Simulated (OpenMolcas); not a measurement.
# B97-1/ANO-XS-VDZ (DKH2) run of S2F2 (Thio-thionyl fluoride)

What is the vertical singlet–triplet gap of S2F2 (Thio-thionyl fluoride) at B97-1/ANO-XS-VDZ (DKH2)? 

The calculation is run with OpenMolcas 26.06.

## (1) The system as given

S2F2: 4 atoms, total charge 0, spin state singlet. SMILES: `FS(F)=S`. The shape is that of a GFN2-xTB optimisation.

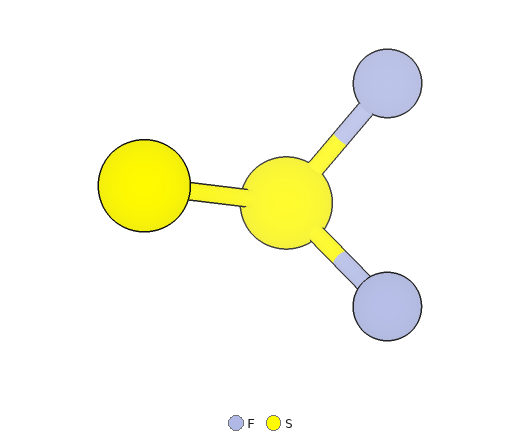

Viewed from a chosen angle; fluorine light blue, sulfur yellow.

## (2) The energy at B97-1/ANO-XS-VDZ (DKH2)

job.input

```
&GATEWAY
 Coord
 4
 bohr
 F      1.44868294     0.64560603     2.33776129
 S     -0.97266093    -0.13836575     0.43658343
 F      0.62933549    -2.69951156    -0.55098745
 S     -1.10537640     2.19225238    -2.22335727
 Basis=ANO-XS-VDZ
 Group=NoSym

&SEWARD
 Relativistic=R02E00
 GridInput
 Grid=Fine
 End of Grid

&SCF
 KSDFT=HYB_GGA_XC_B97_1
 PrOrbitals=1 1
```

Run with:

```sh
$ export MOLCAS_MEM=1860
$ pymolcas job.input > job.log
```

The log of the run:

```text
--- Start Module: gateway ---
[...]
--- Stop Module: gateway /rc=_RC_ALL_IS_WELL_ ---
--- Start Module: seward ---
[...]
      Basis functions           44
--- Stop Module: seward /rc=_RC_ALL_IS_WELL_ ---
--- Start Module: scf ---
[...]
       Convergence after  13 Iterations
[...]
::    Total KS-DFT energy                            -998.0398654405
[...]
      Total spin, S                                     0.0000000000
[...]
      Total electronic charge=   50.000000
      Total            charge=   -0.000000
[...]
      Dipole Moment (debye):
      Origin of the operator (angstrom)=   -0.1400    0.1383   -0.1203
                   X= -2.0143E+00               Y=  3.3433E-01               Z=  1.8866E-01           Total=  2.0506E+00
      Quadrupole Moment (debye*angstrom):
[...]
--- Stop Module: scf /rc=_RC_ALL_IS_WELL_ ---
[...]
```

Run time: 3.9 s. Hardware: 1 thread of Arm Neoverse V1, shared host; peak memory 0.38 GiB.

## (3) The triplet, same level

job.inp

```
&GATEWAY
Coord
4
bohr
F      1.44868294     0.64560603     2.33776129
S     -0.97266093    -0.13836575     0.43658343
F      0.62933549    -2.69951156    -0.55098745
S     -1.10537640     2.19225238    -2.22335727
Basis = ANO-XS-VDZ
Group = NoSym
&SEWARD
Relativistic = R02E00
GridInput
Grid=Fine
End of Grid
&SCF
UHF
Spin = 3
KSDFT = HYB_GGA_XC_B97_1
PrOrbitals = 1 1
```

Run with:

```sh
$ export MOLCAS_MEM=1860
$ pymolcas job.inp > job.log
```

The log of the run:

```text
--- Start Module: gateway ---
[...]
--- Stop Module: gateway /rc=_RC_ALL_IS_WELL_ ---
--- Start Module: seward ---
[...]
      Basis functions           44
--- Stop Module: seward /rc=_RC_ALL_IS_WELL_ ---
--- Start Module: scf ---
[...]
       Convergence after  21 Iterations
[...]
::    Total KS-DFT energy                            -997.9145858679
[...]
      Total spin, S                                     1.0031895137
[...]
      Total electronic charge=   50.000000
      Total            charge=   -0.000000
[...]
      Dipole Moment (debye):
      Origin of the operator (angstrom)=   -0.1400    0.1383   -0.1203
                   X= -1.7508E+00               Y=  1.1828E+00               Z= -8.6890E-01           Total=  2.2846E+00
      Quadrupole Moment (debye*angstrom):
[...]
--- Stop Module: scf /rc=_RC_ALL_IS_WELL_ ---
[...]
```

It took 6.3 s on 1 thread of Arm Neoverse V1, shared host; peak memory 0.38 GiB.

## (4) Outcome

Level: B97-1/ANO-XS-VDZ (DKH2).

| quantity | value |
| --- | --- |
| singlet: total energy | -998.03987 Eh |
| singlet: dipole moment | 2.05 D |
| singlet: HOMO energy | -8.25 eV |
| singlet: LUMO energy | -3.14 eV |
| singlet: HOMO–LUMO gap | 5.10 eV |
| triplet: total energy | -997.91459 Eh |
| triplet: dipole moment | 2.28 D |
| triplet: HOMO energy (highest over α and β) | -4.81 eV |
| triplet: ⟨S²⟩ | 2.010 |
| vertical energy of the triplet above the singlet | 3.409 eV |

In words: At this shape the triplet lies 3.41 eV (79 kcal/mol) above the singlet. Mulliken charges (singlet) run from -0.38 on F3 to +0.82 on S2. Mulliken charges (triplet) run from -0.37 on F1 to +0.62 on S2; they depend strongly on the basis.
